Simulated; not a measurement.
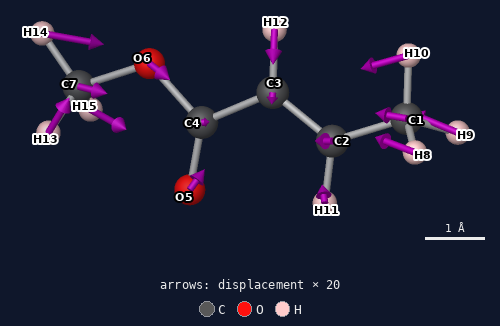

A relaxation of C5H8O2. The starting structure is drawn; purple arrows show the displacements, 20 times their true length. The two geometries are superimposed by the best rigid fit.

Style: ball-and-stick. Shown at a tilt.

The start comes from PBE-D4/def2-SVP.

Theory: RKS PBE0-D4/def2-TZVP. (force threshold 0.005 eV/Å; at most 150 steps)

> What happened in the run?

The energy falls by 1.90 kcal/mol in 9 geometry steps. Largest force component: 1.3 eV/Å at the start, 0.0026 eV/Å at the end. The largest move after the best rigid fit is that of H14, 0.054 Å. By element the largest moves are H 0.054 Å, C 0.030 Å, O 0.026 Å. Near-neighbour distances that change, for instance: C2–C3 1.350 → 1.330 Å, C4–O6 1.363 → 1.343 Å, C3–H12 1.102 → 1.085 Å, C1–H10 1.108 → 1.091 Å. The run took about 26 s of wall time on a shared GPU.

Hardware used: one NVIDIA H100 GPU, with 2 threads of AMD EPYC 7R13. The host and GPU were shared with other jobs. The program was a development build.
